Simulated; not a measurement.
Molecular dynamics of BCl2F

BCl2F, computed with RKS B3LYP-D4/def2-SVP.

One setting was made poor on purpose. It belongs to a series of runs on one base structure; here: dynamics from the start. Figures and captions count atoms from 1; the log counts them from 0 in places.

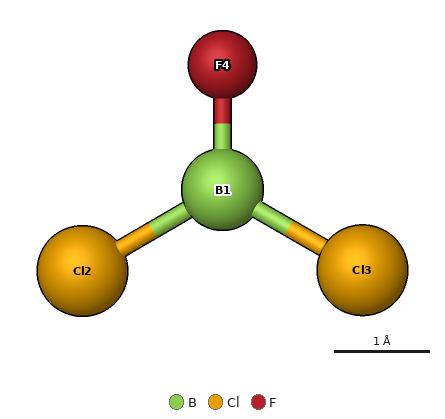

*The structure as given in the input (ball-and-stick view, seen at a tilt; atoms are numbered from 1 in the order of the input).*

Bond lengths as drawn: B–Cl 1.75 Å and B–F 1.31 Å.

The input:
```yaml
crystal:
  periodic: [false, false, false]
  atoms:
    - { symbol: B, position_ang: [0.031845, 0.0, 0.018379] }
    - { symbol: Cl, position_ang: [0.006419, 0.0, 1.769144] }
    - { symbol: Cl, position_ang: [1.535346, 0.0, -0.879012] }
    - { symbol: F, position_ang: [-1.105911, 0.0, -0.638511] }
basis:
  gaussian: { orbitals: def2-SVP }
hamiltonian:
  xc: b3lyp
  dispersion: d4
md:
  timestep: 12.0
  n_steps: 40
  ensemble: nvt_langevin
  temperature: 300.0
  initial_velocities: maxwell_boltzmann
  seed: 957006
  friction: 0.01
```

Run on 1 thread of Arm Neoverse V1, 24 GiB of memory available, shared host.

Command:
```bash
dft run input.yaml --threads 1 --pin off --max-ram 2048MiB --backend cpu --events-out ev --progress --plain --runs-dir out
```

Log:
```
Engine: dft, aarch64-unknown-linux-gnu
Functional definition: B3LYP
  parameter a0 = 0.2
  parameter ax = 0.72
  parameter ac = 0.81
  exchange = (1 - a0 - ax)*slater_x + ax*b88_x + a0*exact_x
  correlation = (1 - ac)*vwn_rpa_c + ac*lyp_c
648 factors; integrals over basis functions are off by at most 6.1e-4 eV
mean field evaluation 1: about -28431.5769 eV, gradient 2.6e1 eV
mean field evaluation 2: about -28430.0471 eV, gradient 4.2e1 eV
mean field evaluation 4: about -28432.6259 eV, gradient 3.8e-1 eV
mean field evaluation 8: about -28432.6671 eV, gradient 6.4e-2 eV
mean field evaluation 16: about -28432.6671 eV, gradient 3.5e-6 eV
mean field -28432.66711145 eV, -1044.8812439919 hartree, gradient 3.5e-6 eV, S^2 0.000000; 0 other end points of the search recorded, 0 dependent functions left out
the calculation of the forces begins
reference -28432.66729315 eV, -1044.8812506692 hartree; 24, 24 occupied and 40, 40 virtual orbitals, 648 factors
md step     0: t =     0.00 fs  T =   225.0 K  F+E_penalty+E_count = -28432.82592931 eV  E_kin = 0.116334 eV  (27 SCF iters)
these checks for a lower state are left out or cut short: starts, cluster_reference, orbital_swaps, neighbouring_geometries, increment
648 factors; integrals over basis functions are off by at most 7.6e-4 eV
mean field -28432.24566264 eV, -1044.8657560336 hartree, gradient 8.5e-6 eV, S^2 0.000000; 0 other end points of the search recorded, 0 dependent functions left out
[... from here on the field's lines of each further geometry are left out, up to the last ...]
md step     1: t =    12.00 fs  T =   574.5 K  F+E_penalty+E_count = -28432.40466544 eV  E_kin = 0.297064 eV  (29 SCF iters, 7 dispersion substeps)
md step     2: t =    24.00 fs  T = 2718311.8 K  F+E_penalty+E_count = -28396.47809344 eV  E_kin = 1405.475927 eV  (38 SCF iters, 7 dispersion substeps)
md step     3: t =    36.00 fs  T = 8800480.5 K  F+E_penalty+E_count = -28414.73321112 eV  E_kin = 4550.200424 eV  (883 SCF iters)
md step     4: t =    48.00 fs  T = 6929232.6 K  F+E_penalty+E_count = -28415.08279248 eV  E_kin = 3582.690415 eV  (396 SCF iters)
md step     5: t =    60.00 fs  T = 5449769.4 K  F+E_penalty+E_count = -28415.93189945 eV  E_kin = 2817.748739 eV  (322 SCF iters)
md step     6: t =    72.00 fs  T = 4286764.6 K  F+E_penalty+E_count = -28416.98964732 eV  E_kin = 2216.428760 eV  (341 SCF iters)
md step     7: t =    84.00 fs  T = 3381015.3 K  F+E_penalty+E_count = -28413.56687334 eV  E_kin = 1748.120161 eV  (295 SCF iters)
md step     8: t =    96.00 fs  T = 2683377.1 K  F+E_penalty+E_count = -28415.01080676 eV  E_kin = 1387.413281 eV  (759 SCF iters)
md step     9: t =   108.00 fs  T = 2102176.5 K  F+E_penalty+E_count = -28413.50981307 eV  E_kin = 1086.909349 eV  (337 SCF iters)
md step    10: t =   120.00 fs  T = 1657024.5 K  F+E_penalty+E_count = -28413.09825020 eV  E_kin = 856.747936 eV  (369 SCF iters)
md step    11: t =   132.00 fs  T = 1313577.3 K  F+E_penalty+E_count = -28412.98883466 eV  E_kin = 679.171996 eV  (411 SCF iters)
md step    12: t =   144.00 fs  T = 1044249.0 K  F+E_penalty+E_count = -28412.95250157 eV  E_kin = 539.918522 eV  (345 SCF iters)
md step    13: t =   156.00 fs  T = 823438.5 K  F+E_penalty+E_count = -28412.93356692 eV  E_kin = 425.750657 eV  (445 SCF iters)
md step    14: t =   168.00 fs  T = 636932.2 K  F+E_penalty+E_count = -28412.92074616 eV  E_kin = 329.319421 eV  (435 SCF iters)
md step    15: t =   180.00 fs  T = 505043.9 K  F+E_penalty+E_count = -28412.91086964 eV  E_kin = 261.127920 eV  (436 SCF iters)
md step    16: t =   192.00 fs  T = 399393.0 K  F+E_penalty+E_count = -28412.90298141 eV  E_kin = 206.502178 eV  (397 SCF iters)
md step    17: t =   204.00 fs  T = 312895.7 K  F+E_penalty+E_count = -28412.89685989 eV  E_kin = 161.779612 eV  (385 SCF iters)
md step    18: t =   216.00 fs  T = 246397.3 K  F+E_penalty+E_count = -28412.89199867 eV  E_kin = 127.397252 eV  (403 SCF iters)
md step    19: t =   228.00 fs  T = 193993.0 K  F+E_penalty+E_count = -28412.88804756 eV  E_kin = 100.302116 eV  (398 SCF iters)
md step    20: t =   240.00 fs  T = 153613.5 K  F+E_penalty+E_count = -28412.88491962 eV  E_kin = 79.424310 eV  (362 SCF iters)
md step    21: t =   252.00 fs  T = 119374.3 K  F+E_penalty+E_count = -28412.88224443 eV  E_kin = 61.721288 eV  (330 SCF iters)
md step    22: t =   264.00 fs  T = 95251.0 K  F+E_penalty+E_count = -28412.87971831 eV  E_kin = 49.248552 eV  (307 SCF iters)
md step    23: t =   276.00 fs  T = 73362.4 K  F+E_penalty+E_count = -28412.87769818 eV  E_kin = 37.931300 eV  (308 SCF iters)
md step    24: t =   288.00 fs  T = 59857.2 K  F+E_penalty+E_count = -28412.87619884 eV  E_kin = 30.948581 eV  (314 SCF iters)
md step    25: t =   300.00 fs  T = 48313.1 K  F+E_penalty+E_count = -28412.87463962 eV  E_kin = 24.979806 eV  (334 SCF iters)
md step    26: t =   312.00 fs  T = 38575.5 K  F+E_penalty+E_count = -28412.87291342 eV  E_kin = 19.945053 eV  (334 SCF iters)
md step    27: t =   324.00 fs  T = 29808.8 K  F+E_penalty+E_count = -28412.87133491 eV  E_kin = 15.412334 eV  (319 SCF iters)
md step    28: t =   336.00 fs  T = 23141.0 K  F+E_penalty+E_count = -28412.87002835 eV  E_kin = 11.964798 eV  (321 SCF iters)
md step    29: t =   348.00 fs  T = 19059.8 K  F+E_penalty+E_count = -28412.86892223 eV  E_kin = 9.854659 eV  (313 SCF iters)
md step    30: t =   360.00 fs  T = 15008.1 K  F+E_penalty+E_count = -28412.86806128 eV  E_kin = 7.759806 eV  (396 SCF iters)
md step    31: t =   372.00 fs  T = 11454.3 K  F+E_penalty+E_count = -28412.86738976 eV  E_kin = 5.922334 eV  (376 SCF iters)
md step    32: t =   384.00 fs  T =  8880.6 K  F+E_penalty+E_count = -28412.86676312 eV  E_kin = 4.591613 eV  (400 SCF iters)
md step    33: t =   396.00 fs  T =  7487.7 K  F+E_penalty+E_count = -28412.86608462 eV  E_kin = 3.871466 eV  (391 SCF iters)
md step    34: t =   408.00 fs  T =  6557.5 K  F+E_penalty+E_count = -28412.86559632 eV  E_kin = 3.390501 eV  (383 SCF iters)
md step    35: t =   420.00 fs  T =  5047.8 K  F+E_penalty+E_count = -28412.86524080 eV  E_kin = 2.609939 eV  (368 SCF iters)
md step    36: t =   432.00 fs  T =  4126.6 K  F+E_penalty+E_count = -28412.86489453 eV  E_kin = 2.133626 eV  (358 SCF iters)
md step    37: t =   444.00 fs  T =  3172.8 K  F+E_penalty+E_count = -28412.86469770 eV  E_kin = 1.640452 eV  (359 SCF iters)
md step    38: t =   456.00 fs  T =  2659.9 K  F+E_penalty+E_count = -28412.86458592 eV  E_kin = 1.375278 eV  (369 SCF iters)
md step    39: t =   468.00 fs  T =  2004.0 K  F+E_penalty+E_count = -28412.86453684 eV  E_kin = 1.036125 eV  (403 SCF iters)
the calculation of the forces begins
reference -28412.86500783 eV, -1044.1535301061 hartree; 24, 24 occupied and 40, 40 virtual orbitals, 621 factors
621 factors; integrals over basis functions are off by at most 5.2e-5 eV
mean field evaluation 1280: about -28344.3306 eV, gradient 5.4e1 eV
mean field evaluation 1312: about -28412.8589 eV, gradient 9.1e-1 eV
mean field evaluation 1344: about -28412.8646 eV, gradient 5.0e-3 eV
mean field evaluation 1376: about -28409.5428 eV, gradient 2.5e1 eV
mean field evaluation 1408: about -28377.8347 eV, gradient 6.0e1 eV
mean field evaluation 1440: about -28409.8453 eV, gradient 2.4e1 eV
mean field evaluation 1472: about -28412.8650 eV, gradient 6.9e-3 eV
mean field evaluation 1504: about -28412.8110 eV, gradient 2.7e0 eV
mean field evaluation 1536: about -28412.8646 eV, gradient 2.4e-4 eV
mean field evaluation 1568: about -28412.2041 eV, gradient 1.2e1 eV
mean field -28412.86458944 eV, -1044.1535147308 hartree, gradient 3.8e-11 eV, S^2 0.000000; 11 other end points of the search recorded, 0 dependent functions left out
the calculation of the forces begins
reference -28412.86500783 eV, -1044.1535301061 hartree; 24, 24 occupied and 40, 40 virtual orbitals, 621 factors
md step    40: t =   480.00 fs  T =  1643.6 K  F+E_penalty+E_count = -28412.86463102 eV  E_kin = 0.849797 eV  (1545 SCF iters)
```

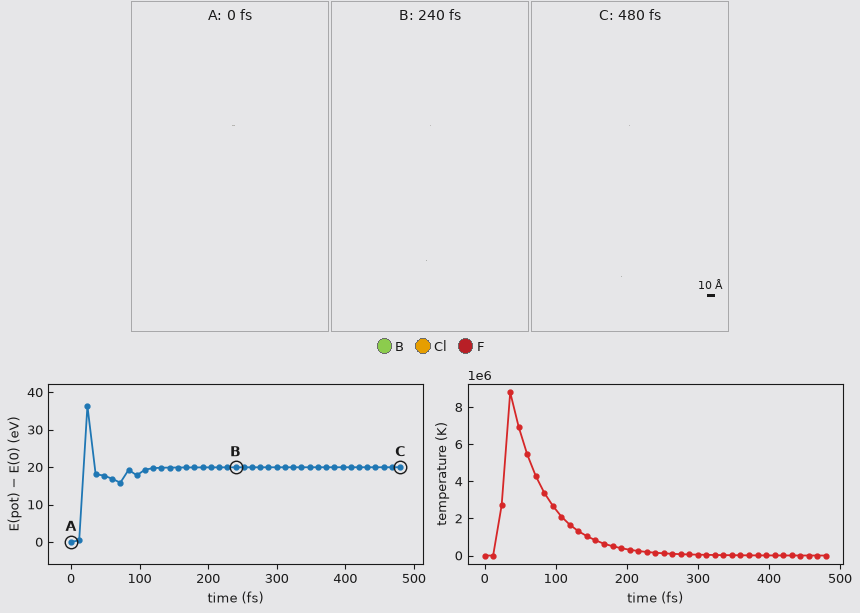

*Frames of the molecular dynamics (ball-and-stick, seen at a tilt) above the curves, on which the letters mark them.*

The trajectory kept here has 41 frames over 480 fs. The temperature starts at 225 K, ranges from 225 to 8800481 K and averages 34686 K over the second half. The potential energy ends 19.961 eV above its first value. After an unweighted best fit of the last frame on the first, the root-mean-square displacement is 144.37 Å.

```
Total energy: -28412.86504940 eV, -1044.1535316340 hartree
Atom 0 at   197.287672    -3.442298   161.120787 Å, force    -0.000030     0.000000    -0.000025 eV/Å
Atom 1 at    -3.808436    -1.088081     3.172505 Å, force     0.005654     0.001355    -0.006767 eV/Å
Atom 2 at     3.046810     0.560140    -5.069300 Å, force    -0.005623    -0.001356     0.006791 eV/Å
Atom 3 at  -114.859341     1.031665   -91.761144 Å, force    -0.000001    -0.000000    -0.000000 eV/Å
Dipole moment:   116.376160    -1.740406    94.685626 e Å
```

Trajectory as extended XYZ (Å, eV, eV/Å), 22 of the 41 frames kept, from step=0 to step=40:
```
4
Properties=species:S:1:pos:R:3:forces:R:3 step=0 time_fs=0.0 energy=-28432.82593 temperature=225.0
B     0.0318    0.0000    0.0184    0.0000   0.0000   0.0000
Cl    0.0064    0.0000    1.7691   -0.0005   0.0000  -0.0007
Cl    1.5353    0.0000   -0.8790   -0.0008   0.0000  -0.0001
F    -1.1059    0.0000   -0.6385    0.0013   0.0000   0.0008
4
Properties=species:S:1:pos:R:3:forces:R:3 step=2 time_fs=24.0 energy=-28396.47809 temperature=2718311.8
B    -0.3996   -0.0611   -0.1548  189.9626  -3.1576 153.3727
Cl   -0.0084    0.0256    1.7613   -1.3586  -0.1965  -1.4204
Cl    1.5970    0.0414   -0.8556   -1.8167  -0.1939  -0.0138
F    -0.9649   -0.0495   -0.6187  -186.7873   3.5480 -151.9385
4
Properties=species:S:1:pos:R:3:forces:R:3 step=4 time_fs=48.0 energy=-28415.08279 temperature=6929232.6
B    42.2012   -0.8307   34.5669   -0.0004   0.0000  -0.0003
Cl   -0.0639    0.0460    1.5953    1.3681   0.0475  -2.0483
Cl    1.5375    0.1016   -0.8018   -1.3678  -0.0475   2.0484
F   -24.9628    0.3463  -20.2886    0.0001   0.0000   0.0001
4
Properties=species:S:1:pos:R:3:forces:R:3 step=6 time_fs=72.0 energy=-28416.98965 temperature=4286764.6
B    75.6940   -1.4770   61.8503   -0.0001   0.0000  -0.0001
Cl    0.0442    0.0413    1.1569    0.2177   0.0255  -0.2831
Cl    1.3084    0.1897   -0.4875   -0.2177  -0.0255   0.2831
F   -43.8773    0.6698  -35.7774    0.0001   0.0000   0.0001
4
Properties=species:S:1:pos:R:3:forces:R:3 step=8 time_fs=96.0 energy=-28415.01081 temperature=2683377.1
B   102.1232   -1.9477   83.2752   -0.0001   0.0000  -0.0001
Cl   -0.3741   -0.0279    1.3528    1.6417   0.2978  -1.7646
Cl    1.5888    0.3283   -0.7579   -1.6417  -0.2979   1.7647
F   -58.7841    0.9565  -47.9576    0.0000   0.0000   0.0000
4
Properties=species:S:1:pos:R:3:forces:R:3 step=10 time_fs=120.0 energy=-28413.09825 temperature=1657024.5
B   122.9384   -2.3031  100.1431   -0.0001   0.0000  -0.0001
Cl   -1.0710   -0.2173    1.9124    0.1782   0.0365  -0.1864
Cl    2.1312    0.4383   -1.4370   -0.1781  -0.0365   0.1864
F   -70.5336    1.1924  -57.5369    0.0000   0.0000   0.0000
4
Properties=species:S:1:pos:R:3:forces:R:3 step=11 time_fs=132.0 energy=-28412.98884 temperature=1313577.3
B   131.6069   -2.4225  107.2003   -0.0001   0.0000  -0.0001
Cl   -1.3293   -0.3094    2.1566    0.0539   0.0114  -0.0571
Cl    2.3391    0.4686   -1.7262   -0.0539  -0.0114   0.0571
F   -75.4661    1.2544  -61.5389    0.0000   0.0000   0.0000
4
Properties=species:S:1:pos:R:3:forces:R:3 step=13 time_fs=156.0 energy=-28412.93357 temperature=823438.5
B   146.1947   -2.5878  119.0622   -0.0001   0.0000   0.0000
Cl   -1.8086   -0.4733    2.5699    0.0186   0.0042  -0.0200
Cl    2.6417    0.5264   -2.2363   -0.0185  -0.0042   0.0200
F   -83.8379    1.2928  -68.2229    0.0000   0.0000   0.0000
4
Properties=species:S:1:pos:R:3:forces:R:3 step=15 time_fs=180.0 energy=-28412.91087 temperature=505043.9
B   157.6499   -2.7246  128.3141    0.0000   0.0000   0.0000
Cl   -2.1934   -0.5670    2.8403    0.0133   0.0030  -0.0145
Cl    2.8474    0.5595   -2.6782   -0.0132  -0.0030   0.0145
F   -90.4149    1.3119  -73.4959    0.0000   0.0000   0.0000
4
Properties=species:S:1:pos:R:3:forces:R:3 step=17 time_fs=204.0 energy=-28412.89686 temperature=312895.7
B   166.6601   -2.8759  135.6506    0.0000   0.0000   0.0000
Cl   -2.4866   -0.6175    3.0360    0.0106   0.0024  -0.0118
Cl    2.9825    0.6003   -3.0955   -0.0105  -0.0024   0.0119
F   -95.5890    1.3306  -77.6420    0.0000   0.0000   0.0000
4
Properties=species:S:1:pos:R:3:forces:R:3 step=19 time_fs=228.0 energy=-28412.88805 temperature=193993.0
B   173.7343   -2.9383  141.3950    0.0000   0.0000   0.0000
Cl   -2.7210   -0.6507    3.1565    0.0091   0.0020  -0.0103
Cl    3.0621    0.6337   -3.4383   -0.0090  -0.0020   0.0103
F   -99.6565    1.4161  -80.9416    0.0000   0.0000   0.0000
4
Properties=species:S:1:pos:R:3:forces:R:3 step=21 time_fs=252.0 energy=-28412.88224 temperature=119374.3
B   179.2551   -2.9003  145.9157    0.0000   0.0000   0.0000
Cl   -2.8970   -0.6747    3.2057    0.0081   0.0017  -0.0094
Cl    3.1144    0.6198   -3.7425   -0.0081  -0.0017   0.0094
F  -102.8792    1.4498  -83.5847    0.0000   0.0000   0.0000
4
Properties=species:S:1:pos:R:3:forces:R:3 step=23 time_fs=276.0 energy=-28412.87770 temperature=73362.4
B   183.5775   -2.8286  149.4761    0.0000   0.0000   0.0000
Cl   -3.0722   -0.7308    3.1940    0.0075   0.0016  -0.0086
Cl    3.1849    0.6285   -4.0052   -0.0075  -0.0016   0.0086
F  -105.4419    1.4100  -85.6210    0.0000   0.0000   0.0000
4
Properties=species:S:1:pos:R:3:forces:R:3 step=25 time_fs=300.0 energy=-28412.87464 temperature=48313.1
B   187.0468   -2.7443  152.2416    0.0000   0.0000   0.0000
Cl   -3.1953   -0.7539    3.1541    0.0071   0.0015  -0.0081
Cl    3.2257    0.6008   -4.2444   -0.0071  -0.0015   0.0082
F  -107.5004    1.3503  -87.2216    0.0000   0.0000   0.0000
4
Properties=species:S:1:pos:R:3:forces:R:3 step=27 time_fs=324.0 energy=-28412.87133 temperature=29808.8
B   189.8536   -2.6952  154.4122    0.0000   0.0000   0.0000
Cl   -3.3406   -0.7877    3.1737    0.0066   0.0014  -0.0076
Cl    3.2676    0.5759   -4.4595   -0.0066  -0.0014   0.0077
F  -109.1006    1.3643  -88.5595    0.0000   0.0000   0.0000
4
Properties=species:S:1:pos:R:3:forces:R:3 step=29 time_fs=348.0 energy=-28412.86892 temperature=19059.8
B   191.9917   -2.6722  156.0570    0.0000   0.0000   0.0000
Cl   -3.4635   -0.8141    3.1967    0.0063   0.0013  -0.0073
Cl    3.2699    0.5797   -4.6302   -0.0063  -0.0013   0.0073
F  -110.4539    1.3610  -89.5995    0.0000   0.0000   0.0000
4
Properties=species:S:1:pos:R:3:forces:R:3 step=30 time_fs=360.0 energy=-28412.86806 temperature=15008.1
B   192.8399   -2.6596  156.7620    0.0000   0.0000   0.0000
Cl   -3.5051   -0.8297    3.1999    0.0062   0.0013  -0.0072
Cl    3.2648    0.5826   -4.7046   -0.0061  -0.0013   0.0072
F  -111.0850    1.3446  -90.0213    0.0000   0.0000   0.0000
4
Properties=species:S:1:pos:R:3:forces:R:3 step=32 time_fs=384.0 energy=-28412.86676 temperature=8880.6
B   194.1784   -2.7123  157.9988    0.0000   0.0000   0.0000
Cl   -3.5674   -0.8922    3.1923    0.0060   0.0013  -0.0070
Cl    3.2540    0.5577   -4.8333   -0.0060  -0.0013   0.0070
F  -112.1552    1.2879  -90.6632    0.0000   0.0000   0.0000
4
Properties=species:S:1:pos:R:3:forces:R:3 step=34 time_fs=408.0 energy=-28412.86560 temperature=6557.5
B   195.2684   -2.9138  159.0350    0.0000   0.0000   0.0000
Cl   -3.6634   -0.9466    3.1690    0.0059   0.0012  -0.0068
Cl    3.2412    0.5294   -4.9401   -0.0058  -0.0012   0.0069
F  -113.0212    1.1932  -91.0745    0.0000   0.0000   0.0000
4
Properties=species:S:1:pos:R:3:forces:R:3 step=36 time_fs=432.0 energy=-28412.86489 temperature=4126.6
B   196.1631   -3.0609  159.8932    0.0000   0.0000   0.0000
Cl   -3.7440   -0.9668    3.1484    0.0058   0.0012  -0.0068
Cl    3.1948    0.5168   -5.0258   -0.0057  -0.0012   0.0068
F  -113.7534    1.1032  -91.3786    0.0000   0.0000   0.0000
4
Properties=species:S:1:pos:R:3:forces:R:3 step=38 time_fs=456.0 energy=-28412.86459 temperature=2659.9
B   196.7977   -3.2753  160.5899    0.0000   0.0000   0.0000
Cl   -3.7849   -1.0045    3.1552    0.0057   0.0012  -0.0068
Cl    3.1152    0.5068   -5.0864   -0.0056  -0.0012   0.0068
F  -114.3649    1.0680  -91.5957    0.0000   0.0000   0.0000
4
Properties=species:S:1:pos:R:3:forces:R:3 step=40 time_fs=480.0 energy=-28412.86463 temperature=1643.6
B   197.2877   -3.4423  161.1208    0.0000   0.0000   0.0000
Cl   -3.8084   -1.0881    3.1725    0.0057   0.0014  -0.0068
Cl    3.0468    0.5601   -5.0693   -0.0056  -0.0014   0.0068
F  -114.8593    1.0317  -91.7611    0.0000   0.0000   0.0000
```

Key numbers:

- outcome: finished
- mean temperature over the second half: 34686 K
- trajectory: 40 steps, 480 fs
- ensemble: nvt_langevin
- temperature in the input: 300.0 K
- time step: 12.0 fs
- potential energy (last step): −28412.8650 eV
- mean-field energy (last step): −28412.8650 eV
- largest force (length of the vector) (last step): 0.009 eV/Å
- wall time: 9.6 min
- peak memory: 0.14 GiB

Notes:

A deliberately poor setting: time step. So short a trajectory is not equilibrated. The logged temperature at the start can lie below the typed one, since it is counted over all degrees of freedom. The mean temperature stays far from the 300 K of the thermostat over the second half: the run isn't equilibrated. The integration failed: the conserved energy drifts or the temperature runs away, so the later frames and the averages aren't results; the time step is too long for this system.
